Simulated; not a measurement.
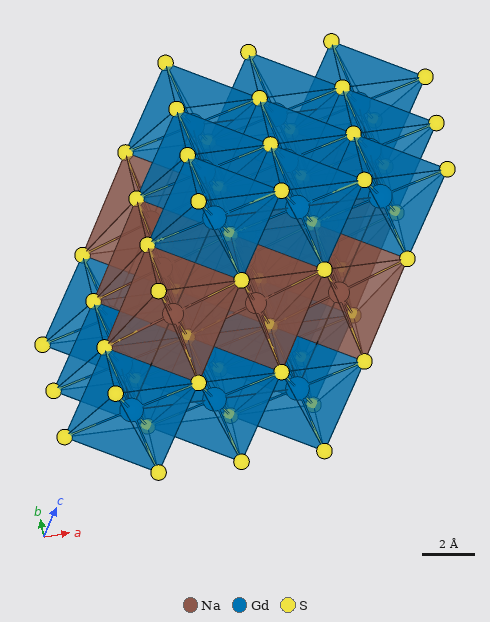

*The structure (polyhedral view of the cell of the calculation, seen at an oblique angle; polyhedra are completed across the faces of the cell). An atom can appear more than once, as a periodic image.*

**Single-point calculation, with input and output: NaGdS2 (part 1 of 2)**

System: NaGdS2 (16 atoms in the cell).
Method: DFT PBE+U, scalar-relativistic, plane waves, PAW, Ueff = 7 eV on Gd f, spin-polarised.

The structure was built on a prototype by a generator; it need not be a known phase. It belongs to a series of runs on one base structure; here: the perfect crystal in a cell of 16 atoms. Figures and captions count atoms from 1; the log counts them from 0 in places.

## The input
```yaml
crystal:
  lattice:
    - [4.0376802474, 6.9934673333, 0.0]
    - [-4.0376802474, 6.9934673333, 0.0]
    - [0.0, 4.6623115555, 6.6921801338]
  atoms:
    - { symbol: Na, position: [0.5, 0.5, 0.5] }
    - { symbol: Na, position: [0.5, 0.0, 0.5] }
    - { symbol: Na, position: [0.0, 0.5, 0.5] }
    - { symbol: Na, position: [0.0, 0.0, 0.5] }
    - { symbol: Gd, position: [1.0, 1.0, 0.0], spin: 7.69 }
    - { symbol: Gd, position: [0.0, 0.5, 0.0], spin: 7.69 }
    - { symbol: Gd, position: [0.5, 0.0, 0.0], spin: 7.69 }
    - { symbol: Gd, position: [0.5, 0.5, 0.0], spin: 7.69 }
    - { symbol: S, position: [0.7429918153, 0.7429918153, 0.7710245542] }
    - { symbol: S, position: [0.7429918153, 0.2429918153, 0.7710245542] }
    - { symbol: S, position: [0.2429918153, 0.7429918153, 0.7710245542] }
    - { symbol: S, position: [0.2429918153, 0.2429918153, 0.7710245542] }
    - { symbol: S, position: [0.2570081847, 0.2570081847, 0.2289754458] }
    - { symbol: S, position: [0.2570081847, 0.7570081847, 0.2289754458] }
    - { symbol: S, position: [0.7570081847, 0.2570081847, 0.2289754458] }
    - { symbol: S, position: [0.7570081847, 0.7570081847, 0.2289754458] }
basis:
  ecutwfc: 420
  xc_grid: 2
kpoints:
  mp_grid: { grid: [2, 2, 2], shift: [0.0, 0.0, 0.0] }
hamiltonian:
  xc: pbe
  hubbard: { sites: [{ species: Gd, l: f, u_eff: 7.0 }] }
scf:
  occupations: { method: gaussian, width: 0.02 }
  lower_state_search: "off"
output:
  forces: true
  stress: true
  eigenvalues: true
  populations: true
  hubbard: { sites: [{ species: Gd, l: f }] }
  write_density: true
  write_potential: true
  elf: true
  volumetric_format: npy
magnetization:
  spin_polarized: true
```

Hardware: 8 threads of Arm Neoverse V2, 24 GiB of memory available, shared host.

Launch command:
```bash
dft run input.yaml --threads 8 --pin off --max-ram 14336MiB --backend cpu --events-out ev --progress --plain --runs-dir out
```

## Log
```
Na: projections on atomic orbitals take those of the free atom [He] 2s2 2p6 3s1, of charge +0.00 (hamiltonian.pseudopotentials.projection_atoms); the dataset's partial waves leave at most 1.8e-8 of an orbital's norm unspanned inside its sphere
Gd: projections on atomic orbitals take those of the free atom [Kr 4d10] 4f7 5s2 5p6 5d1 6s2, of charge +0.00 (hamiltonian.pseudopotentials.projection_atoms); the dataset's partial waves leave at most 2.5e-4 of an orbital's norm unspanned inside its sphere
S: projections on atomic orbitals take those of the free atom [Ne] 3s2 3p4, of charge +0.00 (hamiltonian.pseudopotentials.projection_atoms); the dataset's partial waves leave at most 1.6e-7 of an orbital's norm unspanned inside its sphere
Engine: dft, aarch64-unknown-linux-gnu
Pseudopotentials: kind: paw
Pseudopotential: Na, paw, valence charge 9, recommended cutoff 420 eV (normal), Na.paw
Pseudopotential: Gd, paw, valence charge 18, recommended cutoff 420 eV (normal), Gd.paw
Pseudopotential: S, paw, valence charge 6, recommended cutoff 420 eV (normal), S.paw
Functional definition: PBE
  parameter kappa = 0.804
  parameter beta = 0.06672455060314922
  exchange = pbe_x(kappa = kappa, mu = beta*pi^2/3)
  correlation = pbe_c(beta = beta)
Crystal: 16 atoms, lattice volume = 377.939 Å³
Basis set: ecut = 420 eV, 7439 PW (Γ), exchange–correlation on 108×108×120 points (8 copies of the dense FFT grid, shifted against one another)
Bands: 113, of which v1, the nominal top of the filled ones, is band 78 counted from 1 (77 counted from 0)
Symmetry: 48 space group operations
Space group: R-3m (ITA 166), of the structure as read, at distance tolerance 7.2e-5 Å
Magnetic group: BNS 166.97 (UNI 1327), of the structure as read, at distance tolerance 7.2e-5 Å
k-points: 4 of 8
Non-local potential: Na, projectors of the file, l = 0: 3, l = 1: 2, l = 2: 1
Non-local potential: Gd, projectors of the file, l = 0: 3, l = 1: 2, l = 2: 2, l = 3: 3
Non-local potential: S, projectors of the file, l = 0: 2, l = 1: 2, l = 2: 2
PAW form: soft (Blöchl's): semilocal exchange-correlation on the pseudo side does not see the compensation charge
PAW one-centre angular grid: Na, 110 points (default); XC on 64 Gauss nodes
PAW one-centre angular grid: Gd, 590 points (default); XC on 64 Gauss nodes
PAW one-centre angular grid: S, 110 points (default); XC on 64 Gauss nodes
Initial density: superposition of atomic densities (chi_scale 0.1, normalization cell, long waves kept (reshape's long-wave potential 0.01 eV rms))
Starting moments: Σ|m| = 30.76 μB on 4 of 16 sites
Initial wavefunctions: pseudopotential atomic-orbital guess
Functional: x = pbe(κ = 0.804, μ = 0.2195149727645171), c = pbe(β = 0.06672455060314922)
iter 1 solved again at ethr=3.00e-3 eV; its pass at ethr=3.10e-3 eV (dr2=4.68e0 eV) is discarded
SCF iter   1: F=—  HF=-50507.177755 eV  |F-HF|=—  |Δ(HF+E_count)|=         —  Δρ=1.57e-1 (↑1.40e-1 ↓1.57e-1)  dr2=4.68e0  dr2_m=7.55e1  M=28.000 μB ∫|m|=30.386 μB  β_m=1.00  ethr=3.00e-3  ⟨swp⟩=1.2  Hψ=4774  notcnv=0
preconditioner: auto → Resta (q_TF=auto, 2.354 Å⁻¹)  ε∞=4.3  [insulator: Δε(μ)=1.518 eV  Ē_g=10.702 eV  σ=0.020 eV  W_gap=1.00  n_scr=64 (ndim 8)  ℏωp=19.5 eV  f_vac=0.000  D(μ)=0.00/eV (n_scr^D=0)  ε∞_Penn≈4.3]
spin=Collinear: Resta preconditioning applied to the charge; magnetization (m = ρ↑ − ρ↓) channel mixes plain (no charge-response kernel on spin).
SCF iter   2: F=—  HF=-50494.666603 eV  |F-HF|=—  |Δ(HF+E_count)|=    1.25e1  Δρ=1.95e-2 (↑1.33e-2 ↓1.95e-2)  dr2=2.19e0  dr2_m=4.12e-1  M=28.000 μB ∫|m|=29.315 μB  β_m=1.00  ethr=3.00e-3  ⟨swp⟩=3.2  Hψ=2010  notcnv=0
SCF iter   3: F=—  HF=-50506.450855 eV  |F-HF|=—  |Δ(HF+E_count)|=    1.18e1  Δρ=3.82e-3 (↑3.82e-3 ↓3.32e-3)  dr2=1.95e-1  dr2_m=2.91e-3  M=28.000 μB ∫|m|=28.924 μB  β_m=0.30  ethr=1.40e-3  ⟨swp⟩=3.0  Hψ=2000  notcnv=0  defer=59
SCF iter   4: F=—  HF=-50513.480748 eV  |F-HF|=—  |Δ(HF+E_count)|=    7.03e0  Δρ=2.71e-3 (↑2.71e-3 ↓2.25e-3)  dr2=4.55e-2  dr2_m=1.19e-2  M=28.000 μB ∫|m|=28.894 μB  β_m=0.30  ethr=1.25e-4  ⟨swp⟩=3.1  Hψ=2110  notcnv=0  defer=90
SCF iter   5: F=—  HF=-50516.738658 eV  |F-HF|=—  |Δ(HF+E_count)|=    3.26e0  Δρ=1.98e-3 (↑1.88e-3 ↓1.98e-3)  dr2=4.58e-3  dr2_m=1.05e-2  M=28.000 μB ∫|m|=28.859 μB  β_m=0.30  ethr=2.91e-5  ⟨swp⟩=3.2  Hψ=1781  notcnv=0  defer=109
SCF iter   6: F=—  HF=-50518.228425 eV  |F-HF|=—  |Δ(HF+E_count)|=    1.49e0  Δρ=2.00e-3 (↑1.23e-3 ↓2.00e-3)  dr2=3.01e-3  dr2_m=8.32e-3  M=28.000 μB ∫|m|=28.833 μB  β_m=0.30  ethr=2.94e-6  ⟨swp⟩=2.9  Hψ=1700  notcnv=0  defer=109
Mixer restart at iter 6: flushing history
spin-set hold released at iteration 6 (site moments contracting): the magnetisation degrees of freedom join the quasi-Newton model from the next iteration; the mixer history was flushed
SCF iter   7: F=—  HF=-50518.953593 eV  |F-HF|=—  |Δ(HF+E_count)|=   7.25e-1  Δρ=1.77e-3 (↑1.18e-3 ↓1.77e-3)  dr2=1.56e-3  dr2_m=7.17e-3  M=28.000 μB ∫|m|=28.815 μB  β_m=0.64  ethr=1.93e-6  ⟨swp⟩=3.0  Hψ=1776  notcnv=0  defer=109
SCF iter   8: F=—  HF=-50519.674376 eV  |F-HF|=—  |Δ(HF+E_count)|=   7.21e-1  Δρ=6.70e-4 (↑6.70e-4 ↓4.21e-4)  dr2=2.24e-4  dr2_m=1.02e-3  M=28.000 μB ∫|m|=28.770 μB  β_m=0.81  ethr=1.00e-6  ⟨swp⟩=3.9  Hψ=2108  notcnv=0  defer=109
SCF iter   9: F=—  HF=-50519.674916 eV  |F-HF|=—  |Δ(HF+E_count)|=   5.40e-4  Δρ=1.32e-4 (↑8.92e-5 ↓1.32e-4)  dr2=2.07e-5  dr2_m=4.03e-5  M=28.000 μB ∫|m|=28.769 μB  β_m=0.91  ethr=1.44e-7  ⟨swp⟩=2.5  Hψ=1559  notcnv=0  defer=109
SCF iter  10: F=—  HF=-50519.674894 eV  |F-HF|=—  |Δ(HF+E_count)|=   2.27e-5  Δρ=1.11e-4 (↑1.11e-4 ↓2.81e-5)  dr2=7.15e-5  dr2_m=6.51e-6  M=28.000 μB ∫|m|=28.767 μB  β_m=0.70  ethr=1.32e-8  ⟨swp⟩=2.8  Hψ=1642  notcnv=0  defer=122
SCF iter  11: F=—  HF=-50519.674823 eV  |F-HF|=—  |Δ(HF+E_count)|=   7.06e-5  Δρ=1.01e-5 (↑1.01e-5 ↓7.77e-6)  dr2=1.28e-6  dr2_m=5.99e-8  M=28.000 μB ∫|m|=28.767 μB  β_m=0.85  ethr=1.32e-8  ⟨swp⟩=2.1  Hψ=1526  notcnv=0  defer=122
SCF iter  12: F=—  HF=-50519.674825 eV  |F-HF|=—  |Δ(HF+E_count)|=   1.58e-6  Δρ=2.52e-6 (↑2.52e-6 ↓2.31e-6)  dr2=1.42e-7  dr2_m=7.66e-10  M=28.000 μB ∫|m|=28.767 μB  β_m=0.92  ethr=8.18e-10  ⟨swp⟩=2.0  Hψ=1374  notcnv=0  defer=122
SCF iter  13: F=-50519.674825 eV  HF=-50519.674825 eV  |F-HF|=2.69e-9  |Δ(HF+E_count)|=   1.57e-7  Δρ=6.66e-7 (↑6.41e-7 ↓6.66e-7)  dr2=1.13e-8  dr2_m=1.59e-10  M=28.000 μB ∫|m|=28.767 μB  ethr=6.41e-11  ⟨swp⟩=15.9  Hψ=6064  notcnv=0
SCF 1 converged in 13 iterations: F = -50519.674825 eV  dr2 = 1.13e-8
  greatest PAW one-centre occupation: 0.999 electrons in one spin orbital (limit 2), on the Na atom at site 3 (counted from 0), in its partial waves of l = 0
```

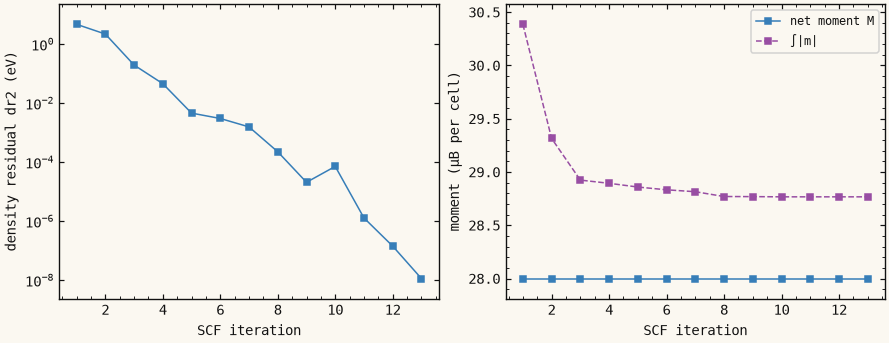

*Convergence of the self-consistent field: density residual dr2 and magnetic moment against the SCF iteration.*

The residual comes down, with one marked jump up, by a factor of about 3, at step 10. The net moment stays at 28.0 μB per cell.

```
SCF converged after 13 iterations
Magnetization: 28.0000 μB (92.0000 up, 64.0000 down)
Absolute magnetization: 28.7664 μB (∫|ρ↑−ρ↓|, with the PAW one-centre terms)
Spin contamination: 0.0432 ħ² per cell (⟨S²⟩ above its minimum at these occupations)
Per-site moments (μB) at R_I (Å): [(-0.002825049008544313, 1.2183743655986934), (-0.002825049008544279, 1.2183743655986934), (-0.002825049008544261, 1.2183743655986934), (-0.0028250490085435878, 1.2183743655986936), (6.987666249873541, 1.1507469732190136), (6.987666249873541, 1.1507469732190136), (6.987666249873541, 1.1507469732190136), (6.987666249873541, 1.1507469732190139), (-0.037869202081674595, 1.1507469732190136), (-0.03786920208167446, 1.1507469732190136), (-0.03786920208167447, 1.1507469732190136), (-0.03786920208167445, 1.1507469732190139), (-0.037869202081674706, 1.1507469732190139), (-0.03786920208167458, 1.1507469732190139), (-0.03786920208167438, 1.1507469732190139), (-0.03786920208167446, 1.150746973219014)]
Free energy (F): -50519.674825 eV
Harris-Foulkes:  -50519.674825 eV  (|F-HF|=2.69e-9)
Internal energy: -50519.674825 eV  (E = F + TS)
E sigma→0 (E₀):  -50519.674825 eV
Fermi energy:    7.308935 eV
--- Per-component energies (eV) ---
  E_band       = -1249.443258
  E_kinetic    = 2960.366933
  E_local      = -16168.026079  (includes V_loc(G=0)·N_el)
  E_nonlocal   = 1827.516884
  E_hartree    = 6379.894099
  E_xc         = -1878.397629
  E_vxc        = -1927.323893  (∫ρ·V_xc dr)
  E_hubbard    = 0.471590  (on-site DFT+U / exact-exchange correction)
  E_vhub       = -97.458881  (the Hubbard potential's part of the band-sum identity)
  E_paw        = -31645.360630  (= ΣΔE_a)
  E_vpaw       = -604.300747  (= ΣTr[D̂ρ^β])
  E_aug_tail   = -0.000131  (compensation charges beyond the density's cutoff)
  E_ewald      = -11996.139862
  E_smearing   = -0.000000  (= −TS)
  E_closure    = 0.000000  (closes the sum)
  Σ components = -50519.674825   (vs F -50519.674825, Δ=0.00e0)
--- Forces (eV/Å), atoms counted from 1 ---
  atom   1  Na     0.00000000    -0.00000000     0.00000000
  atom   2  Na     0.00000000     0.00000000    -0.00000000
  atom   3  Na     0.00000000    -0.00000000     0.00000000
  atom   4  Na     0.00000000     0.00000000    -0.00000000
  atom   5  Gd     0.00000000    -0.00000000    -0.00000000
  atom   6  Gd     0.00000000    -0.00000000    -0.00000000
  atom   7  Gd     0.00000000     0.00000000    -0.00000000
  atom   8  Gd     0.00000000     0.00000000    -0.00000000
  atom   9  S      0.00000000    -0.00000000     0.00311907
  atom  10  S      0.00000000    -0.00000000     0.00311907
  atom  11  S      0.00000000    -0.00000000     0.00311907
  atom  12  S      0.00000000    -0.00000000     0.00311907
  atom  13  S     -0.00000000     0.00000000    -0.00311907
  atom  14  S     -0.00000000     0.00000000    -0.00311907
  atom  15  S     -0.00000000     0.00000000    -0.00311907
  atom  16  S     -0.00000000     0.00000000    -0.00311907
  max |Σ_I F_I| component: 2.43e-17 eV/Å
--- Stress (GPa, compression-positive) ---
        0.136407      -0.000000       0.000000
       -0.000000       0.136407       0.000000
        0.000000       0.000000       0.096449
  P = ⅓ Tr σ = 0.1231 GPa (1.231 kbar)
--- Band table (eV; the first three rows and the last of 8) ---
  k-point 0 ↑: bands = ["-44.2158", "-44.2154", "-44.2154", "-44.2154", "-37.9494", "-37.9397", "-37.9397", "-37.9397", "-16.1449", "-16.1449", "-16.1449", "-16.1365", "-16.1333", "-16.1333", "-16.1333", "-16.1319", "-16.1319", "-16.1319", "-16.1299", "-16.1299", "-15.4461", "-15.4461", "-15.4461", "-15.3758", "-15.3172", "-15.3172", "-15.3172", "-15.2579", "-15.2579", "-15.2579", "-15.2082", "-15.2082", "-5.1523", "-4.5663", "-4.5663", "-4.5663", "-4.2995", "-4.2678", "-4.2678", "-4.2678", "-1.1554", "-1.1554", "-1.1551", "-1.1551", "-1.1551", "-1.1517", "-1.1407", "-1.1407", "-1.1407", "-1.1315", "-1.1315", "-1.1315", "-1.1308", "-1.1308", "-1.1308", "-1.1228", "-1.1228", "-1.1151", "-1.1151", "-1.1151", "-1.1140", "-1.1140", "-1.1140", "-1.0871", "-1.0853", "-1.0687", "-1.0687", "-1.0687", "2.9741", "2.9741", "2.9741", "3.0391", "4.1447", "4.1447", "4.1447", "4.5565", "4.5565", "4.7383", "4.7383", "4.7383", "4.9620", "4.9620", "4.9620", "5.5425", "5.5425", "5.5425", "5.5576", "5.5576", "5.5576", "6.2237", "6.3233", "6.3233", "8.2947", "8.2947", "8.2947", "9.4314", "9.4314", "9.9230", "10.0884", "11.1642", "11.1642", "11.1642", "11.2731", "11.2731", "11.2731", "11.5639", "11.5639", "11.5639", "11.7006", "11.8729", "11.8729", "11.9271", "11.9271"]
```

The PBE+U single point behind this (16 atoms in its input) needed 6.5 s of wall time on 8 threads of Arm Neoverse V2. The machine was shared, so the time is rough. The program was a development build.
